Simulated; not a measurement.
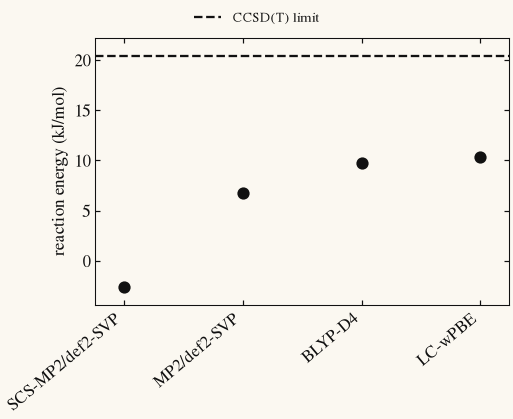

Electronic reaction energy of Ge₃SiH₁₀ ([GeH3][SiH2][GeH2][GeH3]) + H₂O (O) → Ge₂H₆O ([OH][GeH2][GeH3]) + GeSiH₆ ([SiH3][GeH3]) (SMILES in brackets) at several levels (functionals in def2-TZVPP unless a basis is named), isolated molecules at PBE0-D4 triple-zeta geometries, minima by their frequencies, no zero-point or thermal terms. The line is frozen-core CCSD(T) at the basis limit (MP2 extrapolated from triple and quadruple zeta, plus CCSD(T) less MP2 in a smaller set). No dispersion term is added to LC-wPBE. The distance of SCS-MP2/def2-SVP and MP2/def2-SVP to the limit includes basis error. The limit lies 5.9 kJ/mol from CCSD(T)/def2-TZVPP, so the line itself is uncertain by a part of that.

What do zero-point energy and temperature add?

Answer. Zero-point change −2.7 kJ/mol; at 298.15 K and 1 bar the CCSD(T) limit plus thermal terms gives an enthalpy of reaction of 13.5 and a free energy of 14.3 kJ/mol (harmonic PBE0-D4 modes, ideal gas).

What range do the values span, the line included?

Answer. From −2.6 kJ/mol (SCS-MP2/def2-SVP) to 20.4 kJ/mol (CCSD(T) limit).

Note: no scalar relativity up to krypton; outer-core shells are correlated without core-valence functions, which makes the correlated values less sure; one conformer of each flexible molecule.
